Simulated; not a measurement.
```yaml
atoms:
  - { symbol: B, position_ang: [-0.4008, 1.4456, 0.1209] }
  - { symbol: C, position_ang: [-0.9765, 0.0719, -0.2936] }
  - { symbol: O, position_ang: [-0.4240, -1.1057, 0.2424] }
  - { symbol: Ga, position_ang: [1.3342, -1.4209, 0.2492] }
  - { symbol: H, position_ang: [0.4690, 1.5448, 0.9412] }
  - { symbol: H, position_ang: [-0.8710, 2.4353, -0.3621] }
  - { symbol: H, position_ang: [-2.0398, 0.1293, 0.0176] }
  - { symbol: H, position_ang: [-1.0568, 0.0184, -1.3937] }
  - { symbol: H, position_ang: [2.2318, -0.3965, -0.5222] }
  - { symbol: H, position_ang: [1.7338, -2.7223, 1.0004] }
```

Geometry: PBE0-D4/def2-TZVP.

All numbers below come from an electronic-structure code, RKS PBE0-D4/def2-TZVPP.

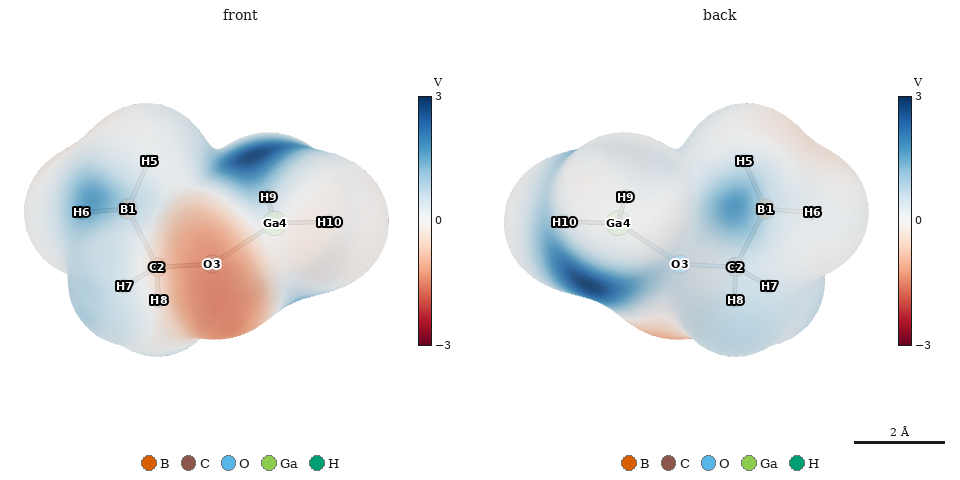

CH6BGaO (SMILES BC[O][GaH2]). The electrostatic potential painted on the density surface at 0.002 e/bohr³, seen from the front and from behind; the colour scale runs from red (negative) to blue (positive).

Q: Describe the electrostatic potential map.

A: The most negative region (about −1.5 V) lies over O3, the most positive (about +2.8 V) over Ga4. O3 is a likely acceptor of a hydrogen bond.

Cost: the PBE0-D4/def2-TZVPP single point behind this (10 atoms in its input) took 2 s of wall time on 4 threads of Intel Xeon Platinum 8488C. Command: `dft run in.yaml --threads 4 --pin off --events-out ev --progress --plain --max-ram 10444MiB`. The host was shared, and the program was a development build.
